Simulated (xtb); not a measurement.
C3H9P2 (charge +1): energy and gradient calculation

- system: C3H9P2, charge +1
- method: GFN1-xTB (xtb 6.7.1)

The geometry comes from this level: GFN2-xTB.

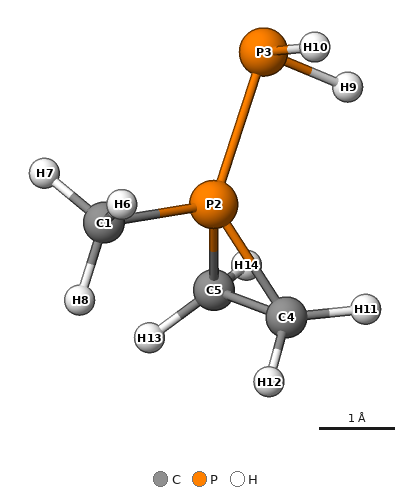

Fig. 1: The structure (ball-and-stick view, seen at a tilt; atoms are numbered from 1 in the order of the input).

**Results in brief**

| quantity | value |
| --- | --- |
| outcome | converged |
| electrons treated | 30 |
| total energy | −15.983187 hartree |
| dispersion energy | −0.006090 hartree |
| basis functions | 50 |
| largest force | 0.553 eV/Å |
| HOMO | −17.12 eV |
| LUMO | −12.95 eV |
| hardware | 1 thread of Intel Xeon (Sapphire Rapids), 192 GiB of memory available, shared host |
| peak memory | 0.07 GiB |

**The input (coord)**
```
$coord
     -2.965414926546      1.850457615756      0.736577448857  c
      0.132677671210      0.373202012352      0.487530442892  p
      3.198739411154      1.926783653930      2.749475922286  p
      0.105087669790     -2.706182296770     -1.033812470999  c
      0.845633543509     -0.495164936436     -2.742597319192  c
     -3.797064496733      1.436494210896      2.574600666713  h
     -2.757034826784      3.889906741236      0.538534150996  h
     -4.190222016961      1.126484640151     -0.751336209890  h
      4.826303830510     -0.009486425146      1.953258716936  h
      2.438993920009      0.598381777363      4.915839054295  h
      1.568756142358     -4.041349392863     -0.523378547476  h
     -1.716438238998     -3.584961636505     -1.338511911334  h
     -0.482730538536      0.050247817654     -4.200502127079  h
      2.792712856017     -0.414813781617     -3.365658919742  h
$end
```

**File detailed.inp**
```
$chrg 1
$spin 0
$end
```

Launch command:
```bash
xtb --grad --input detailed.inp --gfn 1 -- coord > coord.out
```

**What the program printed**
```
* xtb version 6.7.1
   ID    Z sym.   atoms
    1    6 c      1, 4, 5
    2   15 p      2, 3
    3    1 h      6-14

           -------------------------------------------------
          |                Calculation Setup                |
           -------------------------------------------------

          program call               : xtb --grad --input detailed.inp --gfn 1 -- coord
          coordinate file            : coord
          omp threads                :                     1

           -------------------------------------------------
          |                 G F N 1 - x T B                 |
           -------------------------------------------------

      * Hamiltonian:
        H0-scaling (s, p, d)           1.850000    2.250000    2.000000
        zeta-weighting                 0.000000
      * Dispersion:
        s8                             2.400000
        a1                             0.630000
        a2                             5.000000
        s9                             0.000000
      * Repulsion:
        kExp                           1.500000
        rExp                           1.000000
      * Coulomb:
        alpha                          2.000000
        third order                    atomic
        anisotropic                    false
      * Halogen bond correction:
        rad-scale                      1.300000
        damping                        0.440000

          ...................................................
          :                      SETUP                      :
          :.................................................:
          :  # basis functions                  50          :
          :  # atomic orbitals                  48          :
          :  # shells                           30          :
          :  # electrons                        30          :
          :  # halogen bonds                     0          :
          :  max. iterations                   250          :
          :  Hamiltonian                  GFN1-xTB          :
          :  restarted?                      false          :
          :  GBSA solvation                  false          :
          :  PC potential                    false          :
          :  electronic temp.          300.0000000     K    :
          :  accuracy                    1.0000000          :
          :  -> integral cutoff          0.2500000E+02      :
          :  -> integral neglect         0.1000000E-07      :
          :  -> SCF convergence          0.1000000E-05 Eh   :
          :  -> wf. convergence          0.2000000E-04 e    :
          :  Broyden damping             0.4000000          :
          :  net charge                          1          :
          :  unpaired electrons                  0          :
          ...................................................

 iter      E             dE          RMSdq      gap      omega  full diag
   1    -16.1226820 -0.161227E+02  0.677E+00    4.55       0.0  T
   2    -16.1403818 -0.176998E-01  0.405E+00    3.68       1.0  T
   3    -15.9204799  0.219902E+00  0.273E+00    4.07       1.0  T
   4    -16.0921955 -0.171716E+00  0.128E+00    4.05       1.0  T
   5    -16.1683636 -0.761681E-01  0.173E-01    4.12       1.0  T
   6    -16.1688568 -0.493219E-03  0.595E-02    4.18       1.0  T
   7    -16.1689276 -0.708655E-04  0.215E-02    4.17       1.2  T
   8    -16.1689354 -0.772505E-05  0.343E-03    4.17       7.8  T
   9    -16.1689354 -0.224513E-08  0.122E-03    4.17      21.9  T
  10    -16.1689354 -0.221251E-07  0.265E-04    4.17     101.0  T
  11    -16.1689354 -0.188151E-08  0.832E-05    4.17     321.4  T
  12    -16.1689354 -0.134150E-09  0.218E-05    4.17    1225.3  T

   *** convergence criteria satisfied after 12 iterations ***

         #    Occupation            Energy/Eh            Energy/eV
      -------------------------------------------------------------
         1        2.0000           -1.0056174             -27.3642
       ...           ...                  ...                  ...
         9        2.0000           -0.7105002             -19.3337
        10        2.0000           -0.7072855             -19.2462
        11        2.0000           -0.6848386             -18.6354
        12        2.0000           -0.6803614             -18.5136
        13        2.0000           -0.6734463             -18.3254
        14        2.0000           -0.6536338             -17.7863
        15        2.0000           -0.6291914             -17.1212 (HOMO)
        16                         -0.4760458             -12.9539 (LUMO)
        17                         -0.4264150             -11.6033
        18                         -0.4060957             -11.0504
        19                         -0.3750240             -10.2049
        20                         -0.3433701              -9.3436
       ...                                ...                  ...
        48                          0.9392114              25.5572
      -------------------------------------------------------------
                  HL-Gap            0.1531456 Eh            4.1673 eV
             Fermi-level           -0.5526186 Eh          -15.0375 eV

 SCC (total)                   0 d,  0 h,  0 min,  0.018 sec
 SCC setup                      ...        0 min,  0.000 sec (  1.054%)
 Dispersion                     ...        0 min,  0.000 sec (  0.285%)
 classical contributions        ...        0 min,  0.000 sec (  0.136%)
 integral evaluation            ...        0 min,  0.004 sec ( 22.241%)
 iterations                     ...        0 min,  0.005 sec ( 28.703%)
 molecular gradient             ...        0 min,  0.008 sec ( 46.086%)
 printout                       ...        0 min,  0.000 sec (  1.402%)

         :::::::::::::::::::::::::::::::::::::::::::::::::::::
         ::                     SUMMARY                     ::
         :::::::::::::::::::::::::::::::::::::::::::::::::::::
         :: total energy             -15.983187112507 Eh    ::
         :: gradient norm              0.016239748964 Eh/a0 ::
         :: HOMO-LUMO gap              4.167303884666 eV    ::
         ::.................................................::
         :: SCC energy               -16.168935397354 Eh    ::
         :: -> electrostatic           0.102447616630 Eh    ::
         :: repulsion energy           0.191838234208 Eh    ::
         :: dispersion energy         -0.006089949361 Eh    ::
         :: halogen bond corr.         0.000000000000 Eh    ::
         :: add. restraining           0.000000000000 Eh    ::
         :: total charge               1.000000000000 e     ::
         :::::::::::::::::::::::::::::::::::::::::::::::::::::

           -------------------------------------------------
          |                Property Printout                |
           -------------------------------------------------

    * Orbital Energies and Occupations

         #    Occupation            Energy/Eh            Energy/eV
      -------------------------------------------------------------
         1        2.0000           -1.0056174             -27.3642
       ...           ...                  ...                  ...
         3        2.0000           -0.8377240             -22.7956
         4        2.0000           -0.8089203             -22.0118
         5        2.0000           -0.7978448             -21.7105
         6        2.0000           -0.7506998             -20.4276
         7        2.0000           -0.7329484             -19.9445
         8        2.0000           -0.7218017             -19.6412
         9        2.0000           -0.7105002             -19.3337
        10        2.0000           -0.7072855             -19.2462
        11        2.0000           -0.6848386             -18.6354
        12        2.0000           -0.6803614             -18.5136
        13        2.0000           -0.6734463             -18.3254
        14        2.0000           -0.6536338             -17.7863
        15        2.0000           -0.6291914             -17.1212 (HOMO)
        16                         -0.4760458             -12.9539 (LUMO)
        17                         -0.4264150             -11.6033
        18                         -0.4060957             -11.0504
        19                         -0.3750240             -10.2049
        20                         -0.3433701              -9.3436
        21                         -0.3160380              -8.5998
        22                         -0.2950840              -8.0296
        23                         -0.2916093              -7.9351
        24                         -0.2773738              -7.5477
        25                         -0.2668660              -7.2618
        26                         -0.2596312              -7.0649
       ...                                ...                  ...
        48                          0.9392114              25.5572
      -------------------------------------------------------------
                  HL-Gap            0.1531456 Eh            4.1673 eV
             Fermi-level           -0.5526186 Eh          -15.0375 eV

  Mulliken/CM5 charges         n(s)   n(p)   n(d)
     1c    -0.04932 -0.16048   1.015  3.035  0.000
     2p     0.12467 -0.02367   1.692  2.819  0.364
     3p     0.08782 -0.08057   1.797  3.014  0.101
     4c    -0.01534 -0.08581   1.030  2.985  0.000
     5c    -0.03701 -0.10654   1.023  3.014  0.000
     6h     0.09774  0.15262   0.902  0.000  0.000
     7h     0.10073  0.15600   0.899  0.000  0.000
     8h     0.09739  0.15289   0.903  0.000  0.000
     9h     0.11425  0.20143   0.886  0.000  0.000
    10h     0.11737  0.20386   0.883  0.000  0.000
    11h     0.08877  0.14576   0.911  0.000  0.000
    12h     0.09334  0.15048   0.907  0.000  0.000
    13h     0.09085  0.14802   0.909  0.000  0.000
    14h     0.08874  0.14601   0.911  0.000  0.000

Wiberg/Mayer (AO) data.
largest (>0.10) Wiberg bond orders for each atom

 ---------------------------------------------------------------------------
     #   Z sym  total        # sym  WBO       # sym  WBO       # sym  WBO
 ---------------------------------------------------------------------------
     1   6 c    3.977 --     6 h    0.951     2 p    0.950     8 h    0.950
                             7 h    0.947
     2  15 p    4.069 --     3 p    1.014     5 c    0.978     1 c    0.950
                             4 c    0.914
     3  15 p    3.154 --     2 p    1.014     9 h    0.939    10 h    0.936
                             4 c    0.106
     4   6 c    3.954 --    11 h    0.961    12 h    0.958     5 c    0.951
                             2 p    0.914     3 p    0.106
     5   6 c    3.957 --     2 p    0.978    14 h    0.961    13 h    0.959
                             4 c    0.951
     6   1 h    0.991 --     1 c    0.951
     7   1 h    0.989 --     1 c    0.947
     8   1 h    0.988 --     1 c    0.950
     9   1 h    0.987 --     3 p    0.939
    10   1 h    0.987 --     3 p    0.936
    11   1 h    0.995 --     4 c    0.961
    12   1 h    0.992 --     4 c    0.958
    13   1 h    0.992 --     5 c    0.959
    14   1 h    0.993 --     5 c    0.961
 ---------------------------------------------------------------------------

Topologies differ in total number of bonds
Writing topology from bond orders to xtbtopo.mol

 dipole moment from electron density (au)
     X       Y       Z
   0.3203   0.0385   0.6509  total (Debye):    1.846

           -------------------------------------------------
          | TOTAL ENERGY              -15.983187112507 Eh   |
          | GRADIENT NORM               0.016239748964 Eh/α |
          | HOMO-LUMO GAP               4.167303884666 eV   |
           -------------------------------------------------

------------------------------------------------------------------------
------------------------------------------------------------------------
 total:
 *  cpu-time:     0 d,  0 h,  0 min,  0.027 sec
 * ratio c/w:     0.998 speedup
 SCF:
 *  cpu-time:     0 d,  0 h,  0 min,  0.018 sec
 * ratio c/w:     0.999 speedup
```

**Standard error**
```
normal termination of xtb
```
